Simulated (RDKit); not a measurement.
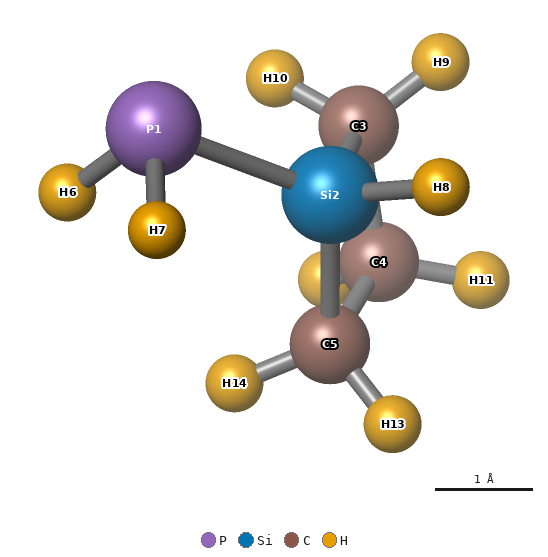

Figure 1. The structure as given in the input (ball-and-stick view, seen at a tilt; atoms are numbered from 1 in the order of the input).

Single-point calculation of C3H9PSi

- system: C3H9PSi, SMILES P[SiH]1CCC1
- method: MMFF94 (RDKit 2026.09.1)

The geometry comes from this level: GFN2-xTB.

Input (run.py):
```python
import json
import numpy as np
from rdkit import Chem
from rdkit.Chem import AllChem
from rdkit.Chem import rdDetermineBonds

molecule = Chem.MolFromXYZFile("mol.xyz")
rdDetermineBonds.DetermineBonds(molecule, charge=0)
print("perceived SMILES:", Chem.MolToSmiles(Chem.RemoveHs(molecule)))
symbols = [a.GetSymbol() for a in molecule.GetAtoms()]
start = molecule.GetConformer().GetPositions().copy()

props = AllChem.MMFFGetMoleculeProperties(molecule, mmffVariant="MMFF94")
ff = AllChem.MMFFGetMoleculeForceField(molecule, props)
e = ff.CalcEnergy()
g = np.array(ff.CalcGrad()).reshape(-1, 3)
print(f"MMFF94 energy {e:.5f} kcal/mol, gradient norm {np.linalg.norm(g):.4f} kcal/mol/angstrom")
print("atom  type  charge   gradient")
for i, a in enumerate(symbols):
    print(f"{a:<2}{i + 1:<3} {props.GetMMFFAtomType(i):4d} {props.GetMMFFPartialCharge(i):8.4f}  " + " ".join(f"{c:9.4f}" for c in g[i]))
names = ["Bond", "Angle", "StretchBend", "Oop", "Torsion", "VdW", "Ele"]
terms = []
for name in names:
    for other in names:
        getattr(props, f"SetMMFF{other}Term")(other == name)
    terms.append(AllChem.MMFFGetMoleculeForceField(molecule, props).CalcEnergy())
    print(f"{name:<12} {terms[-1]:11.5f} kcal/mol")
json.dump(dict(symbols=symbols, start=start.tolist(), energy=e, gradient=g.tolist(), charges_other=[props.GetMMFFPartialCharge(i) for i in range(len(symbols))], atom_types=[str(props.GetMMFFAtomType(i)) for i in range(len(symbols))], energy_term_names=names, energy_terms=terms), open("results.json", "w"))
```

File mol.xyz:
```
14

P     -0.996270     0.715570     2.514370
Si    -0.447610    -0.525370     0.725040
C      1.356890    -0.405590     0.093960
C      0.859800    -0.151750    -1.340150
C     -0.630470     0.129090    -1.073470
H     -0.917940     1.930660     1.857190
H     -2.355540     0.616470     2.282050
H     -0.955430    -1.889320     0.934620
H      1.988280    -1.284320     0.190220
H      1.914080     0.440860     0.491000
H      0.978320    -1.045110    -1.950400
H      1.372610     0.669700    -1.838670
H     -1.305010    -0.392170    -1.747100
H     -0.861700     1.191270    -1.138670
```

Machine: 1 thread of Arm Neoverse V1, 24 GiB of memory available, shared host.

Command:
```bash
python run.py
```

The program's output:
```
perceived SMILES: P[SiH]1CCC1
MMFF94 energy 15.52942 kcal/mol, gradient norm 56.4524 kcal/mol/angstrom
atom  type  charge   gradient
P 1     26  -0.4280   -17.0311   13.7638   15.3674
Si2     19   0.6620   -13.3300   -5.3480   16.1164
C 3     20  -0.1130    14.8482   -8.8370  -10.3883
C 4     20   0.0000     3.6588    8.3450   -1.7681
C 5     20  -0.1130    -1.4212   -7.1995  -24.8198
H 6     71   0.0960    -3.0474  -13.5224    4.8872
H 7     71   0.0960    15.2770    1.2247   -1.1266
H 8      5  -0.2000    -0.5844    5.4381    3.0299
H 9      5   0.0000     0.8253    7.0370   -2.9591
H 10     5   0.0000     0.8353   -4.8139   -4.9133
H 11     5   0.0000    -3.5489    4.2059    8.0431
H 12     5   0.0000    -3.3064   -2.0954    4.4876
H 13     5   0.0000     4.6075    6.4721   -1.1882
H 14     5   0.0000     2.2174   -4.6704   -4.7681
Bond             0.82217 kcal/mol
Angle           10.67132 kcal/mol
StretchBend      0.69972 kcal/mol
Oop              0.00000 kcal/mol
Torsion          7.62412 kcal/mol
VdW              1.19294 kcal/mol
Ele             -5.48084 kcal/mol
```

Key numbers:

| quantity | value |
| --- | --- |
| outcome | converged |
| total energy | 0.024748 hartree |
| largest force | 1.160 eV/Å |
| peak memory | 0.075 GiB |

Run time: the RDKit run behind this (14 atoms in its input) needed 0.2 s on one thread of Arm Neoverse V1. The machine was shared with other jobs.
